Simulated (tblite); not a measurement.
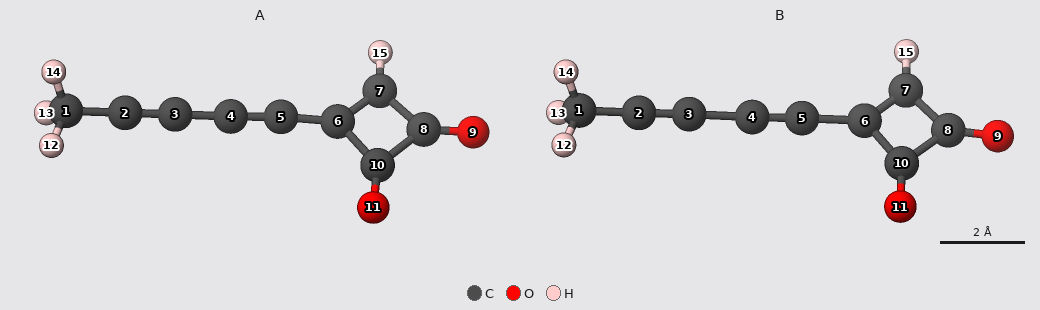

Two geometries of C₉H₄O₂, drawn at one scale. One is the start of a relaxation, the other its converged end. A ball-and-stick model, seen at a tilt.

Computed with GFN2-xTB geometry optimisation, gas phase in tblite. 

Which one is relaxed?

Structure A is the relaxed one. The largest moves after the best rigid fit, 0.19 Å, are those of H13 and H14. Largest moves by element: H 0.19 Å, O 0.18 Å, C 0.17 Å. Some distances before and after: C3–C4 1.528 → 1.346 Å, C5–C6 1.515 → 1.374 Å, C6–C10 1.452 → 1.514 Å, C8–C10 1.505 → 1.546 Å. Among the angles between lasting bonds that change: C8–C10–O11 133.0° → 138.7°, C6–C10–O11 140.0° → 135.3°, C5–C6–C10 127.6° → 131.6°. The energy falls by 98.6 kJ/mol in 24 geometry steps. Cost: 0.98 s on 2 threads of Intel(R) Xeon(R) Processor @ 2.50GHz, on a shared host.
